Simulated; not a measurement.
# Li on Al(111): the work function

The potential energy of an electron, averaged over planes parallel to the surface, for a clean slab of Al(111) and one with Li on its upper face (PBE). Zero is each slab's Fermi level.

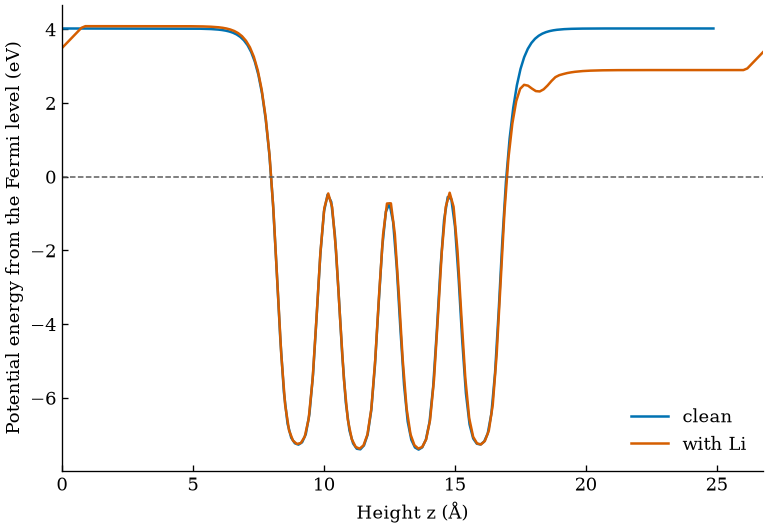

There is one Li atom to 63.9 Å² of surface. Li lowers the work function of the covered face from 4.02 to 2.89 eV; the bare lower face of the same slab stays at 4.08 eV. A drop means that the layer carries a dipole with its positive end outwards, of 0.40 e Å for each adsorbate. The slopes at the cell's edges are the counter-step of the dipole correction.

Values given without a source come from calculations.

Wall times of the underlying runs (relaxation of atoms, PBE, cutoff 420 eV), all on 2 threads of Arm Neoverse N1, shared host:

| formula | atoms | k-mesh | wall time |
| --- | --- | --- | --- |
| Al | 4 | 12×12×1 | 11 s |
| LiAl36 | 37 | 4×4×1 | 3 min |
